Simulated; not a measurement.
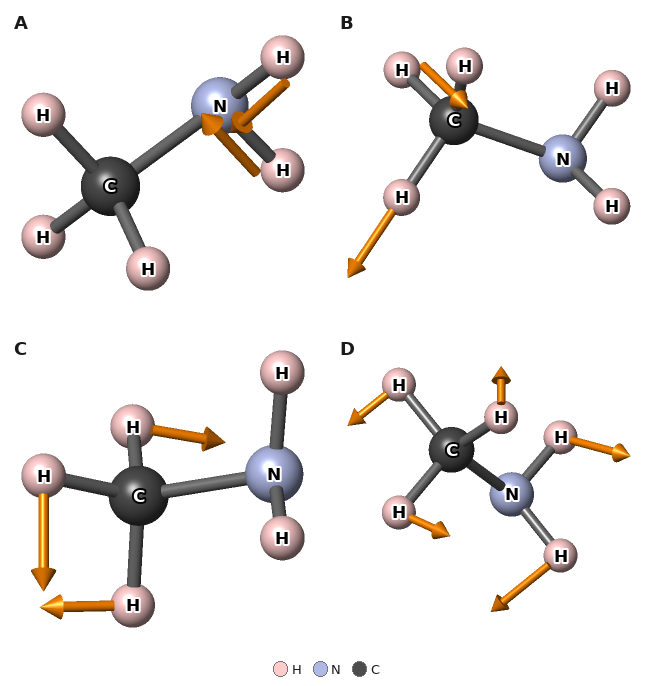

4 normal modes of one molecule or complex, as arrows. Harmonic vibrations computed with RKS PBE0-D4/def2-TZVP at a stationary point of the same level.

Match the panels to the wavenumbers 305 cm⁻¹, 1512 cm⁻¹, 3120 cm⁻¹, 3532 cm⁻¹.

Answer. A: 3532 cm⁻¹, in-phase stretching of 2 N–H bonds
B: 3120 cm⁻¹, out-of-phase stretching of 2 C–H bonds
C: 1512 cm⁻¹, H–C–H bending
D: 305 cm⁻¹, a torsion or out-of-plane motion in which bond lengths and bond angles hardly change

Run time: the PBE0-D4/def2-TZVP vibrational analysis behind this (7 atoms in its input) took 37 s of wall time on 8 threads of Intel Xeon at 2.5 GHz. The host was shared, and the program was a development build.
